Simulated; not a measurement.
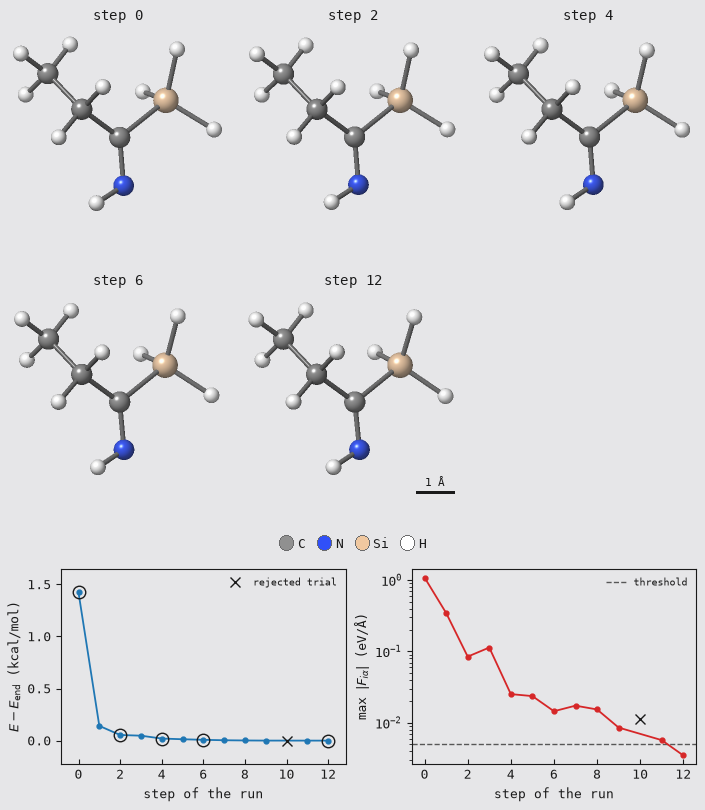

Frames of a relaxation of C3H9NSi, marked on the history of the run. The picture is a ball-and-stick view, seen at a tilt.

The start comes from PBE-D4/def2-SVP.

These are results of RKS PBE0-D4/def2-TZVP, not measurements. (force threshold 0.005 eV/Å; at most 150 steps)

What happens along the run?

After 11 accepted moves (12 points after the start) the energy has fallen by 1.42 kcal/mol. Largest force component: 1.1 eV/Å at the start, 0.0035 eV/Å at the end. The line search rejected the trial step at point 10 of the run, counted from 0. The atom that moves furthest after the best rigid fit is an H atom (0.16 Å). By element the largest moves are H 0.16 Å, N 0.07 Å, C 0.04 Å, Si 0.02 Å. Among the contacts that change: H–Si 1.500 → 1.480 Å, C–Si 1.922 → 1.902 Å, C–H 1.114 → 1.096 Å, H–N 1.043 → 1.026 Å. Cost: 57 s on 4 threads of Arm Neoverse V1, with other jobs on the host. From step 0 to 2: an H atom moves most (0.04 Å), energy −1.37 kcal/mol. From step 2 to 4: H atoms move most (0.03 Å), energy −0.03 kcal/mol. From step 4 to 6: an H atom moves most (0.05 Å), energy −0.01 kcal/mol. From step 6 to 12: H atoms move most (0.06 Å), energy −0.01 kcal/mol.

```tsv
step	E − E(0), kcal/mol	largest force component, eV/Å	note
0	0.00	1.0836	
1	-1.28	0.3461	
2	-1.37	0.0847	
3	-1.38	0.1135	
4	-1.40	0.0252	
5	-1.41	0.0237	
6	-1.41	0.0145	
7	-1.42	0.0174	
8	-1.42	0.0154	
9	-1.42	0.0086	
10	-1.42	0.0111	rejected
11	-1.42	0.0057	
12	-1.42	0.0035
```
